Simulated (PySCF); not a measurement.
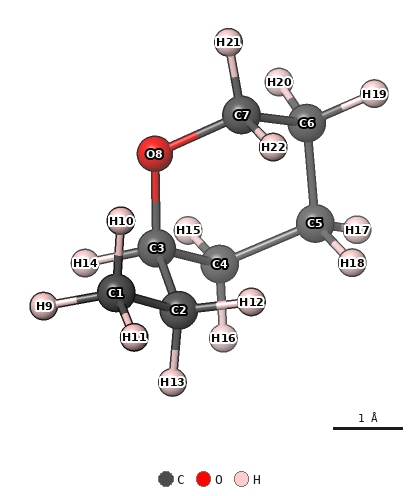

Fig. 1: The input geometry (ball-and-stick view, seen at a tilt; atoms are numbered from 1 in the order of the input). Bond lengths as drawn: C–C 1.52 to 1.53 Å, C–H 1.10 to 1.11 Å and C–O 1.41 to 1.42 Å.

## NMR shielding calculation, with input and output: C7H14O

- system: C7H14O
- method: GIAO PBE0/pcSseg-1 NMR shielding, non-relativistic, gas phase (PySCF 2.14.0)

The geometry comes from this level: PBE0-D3(BJ)/def2-SVP. Figures and captions count atoms from 1; the log counts them from 0 in places.

**What the program printed**
```
coarse grid: 17368 points
cycle   1  E = -349.7925069957  dE =  8.550e-01  |g| = 6.201e-01  |ddm| = 3.964e+00
cycle   2  E = -349.7347452218  dE =  5.776e-02  |g| = 8.446e-01  |ddm| = 1.370e+00
cycle   3  E = -349.8746465058  dE = -1.399e-01  |g| = 9.810e-02  |ddm| = 8.993e-01
cycle   4  E = -349.8762079127  dE = -1.561e-03  |g| = 3.766e-02  |ddm| = 9.603e-02
cycle   5  E = -349.8765172532  dE = -3.093e-04  |g| = 7.369e-03  |ddm| = 3.620e-02
cycle   6  E = -349.8765277021  dE = -1.045e-05  |g| = 1.794e-03  |ddm| = 8.154e-03
cycle   7  E = -349.8765284511  dE = -7.490e-07  |g| = 3.097e-04  |ddm| = 1.791e-03
final grid: 164872 points
cycle   8  E = -349.9385465577  dE = -6.379e-05  |g| = 1.283e-02  |ddm| = 3.669e-02
cycle   9  E = -349.9385162395  dE =  3.032e-05  |g| = 1.805e-02  |ddm| = 2.250e-02
cycle  10  E = -349.9385818961  dE = -6.566e-05  |g| = 1.539e-03  |ddm| = 1.345e-02
cycle  11  E = -349.9385823683  dE = -4.723e-07  |g| = 3.323e-04  |ddm| = 1.677e-03
cycle  12  E = -349.9385823902  dE = -2.191e-08  |g| = 7.101e-05  |ddm| = 3.725e-04
cycle  13  E = -349.9385823912  dE = -9.824e-10  |g| = 2.464e-05  |ddm| = 1.047e-04
```

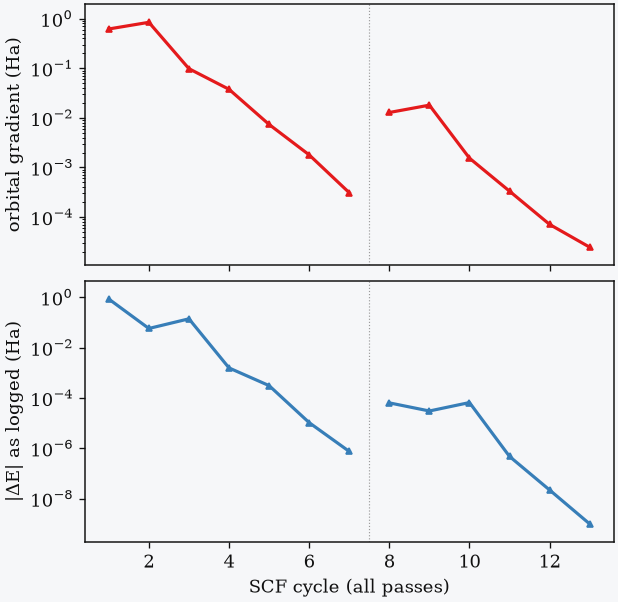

Fig. 2: Convergence of the self-consistent field: orbital gradient and size of the energy change against the SCF cycle. The dotted line marks the change from a coarse to the final integration grid. The first 7 cycles use a coarse grid, the final grid takes over at cycle 8, and the field converges after 13 cycles in all.

```
converged SCF energy = -349.9385823912

GIAO shielding tensors (ppm)
atom      isotropic    diamagn.    paramagn.     s11        s22        s33       span
  0 C      172.429     244.620     -72.191    160.409    171.314    185.566     25.158
  1 C      161.349     249.690     -88.341    137.618    168.444    177.985     40.367
  2 C      111.039     244.821    -133.782     89.500    106.046    137.571     48.072
  3 C      152.876     248.031     -95.155    140.618    153.911    164.098     23.480
  4 C      163.526     247.138     -83.612    154.484    166.924    169.170     14.686
  5 C      155.790     248.312     -92.521    147.935    156.102    163.334     15.399
  6 C      124.584     244.203    -119.619    101.744    115.876    156.132     54.388
  7 O      293.821     397.601    -103.780    252.600    295.619    333.243     80.642
  8 H       30.513      28.326       2.187     26.204     27.917     37.417     11.213
  9 H       29.959      29.503       0.456     24.577     30.270     35.031     10.454
 10 H       30.315      27.344       2.971     25.610     27.550     37.784     12.174
 11 H       29.114      32.490      -3.376     24.702     30.351     32.289      7.587
 12 H       30.622      31.541      -0.919     24.901     30.550     36.415     11.514
 13 H       27.843      32.270      -4.427     25.160     26.055     32.313      7.153
 14 H       29.492      30.917      -1.425     25.407     27.702     35.368      9.961
 15 H       30.173      31.104      -0.931     26.225     28.347     35.948      9.723
 16 H       29.871      29.169       0.702     25.043     27.265     37.306     12.262
 17 H       29.741      31.006      -1.264     26.115     28.743     34.366      8.251
 18 H       30.114      29.036       1.079     26.170     27.247     36.927     10.757
 19 H       29.730      29.611       0.119     25.942     27.571     35.676      9.735
 20 H       27.853      29.057      -1.203     22.950     26.714     33.895     10.945
 21 H       27.808      31.066      -3.258     23.236     27.795     32.394      9.158
```

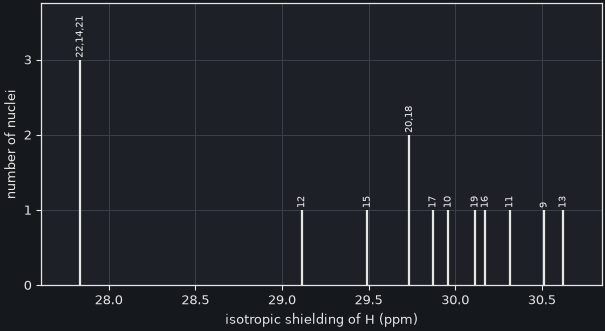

Fig. 3: Isotropic shieldings of the hydrogen nuclei in this fixed geometry, labelled by atom number; shielding grows to the right, so chemical shift grows to the left. The least shielded is H22 (27.8 ppm), the most shielded H13 (30.6 ppm).

This output came from the following input.

**Input file**
```
{"job": {"xc": "PBE0", "basis": "pcSseg-1", "kind": "nmr", "pop": false}, "charge": 0, "multiplicity": 1}
C      2.690745    -0.095379     0.309549
C      1.481182     0.414747    -0.455527
C      0.397132    -0.650046    -0.628649
C     -0.836117    -0.148999    -1.383064
C     -1.701766     0.761044    -0.516957
C     -2.010280     0.067606     0.804899
C     -0.723439    -0.411265     1.457723
O      0.024135    -1.240835     0.604470
H      3.165777    -0.938661    -0.217375
H      2.398385    -0.460089     1.305020
H      3.449659     0.690581     0.438213
H      1.066771     1.305589     0.046627
H      1.778896     0.754795    -1.461939
H      0.842877    -1.482889    -1.198633
H     -1.431812    -1.027135    -1.683877
H     -0.524116     0.359318    -2.309687
H     -2.629855     1.026707    -1.047765
H     -1.177091     1.712847    -0.320661
H     -2.553529     0.735759     1.493031
H     -2.658894    -0.806453     0.620333
H     -0.934406    -1.010866     2.356146
H     -0.124667     0.463009     1.787273
```

The first line tells a small driver script what to run in PySCF; the rest is the geometry in Å.

Launched with:
```bash
OMP_NUM_THREADS=1 python <driver script> task.json out
```

**Summary**

| quantity | value |
| --- | --- |
| outcome | converged |
| total energy | −349.938582 hartree |
| HOMO | −7.10 eV |
| LUMO | 1.36 eV |
| dipole moment | 1.41 D |
| isotropic shielding, C | 111.0 to 172.4 ppm |
| isotropic shielding, O | 293.8 ppm |
| isotropic shielding, H | 27.8 to 30.6 ppm |
| hardware | 1 CPU thread, shared host |
| wall time | 16 s |
| peak memory | 1.1 GiB |

Hardware: one thread of AMD EPYC 9R45. The machine was shared with other jobs.
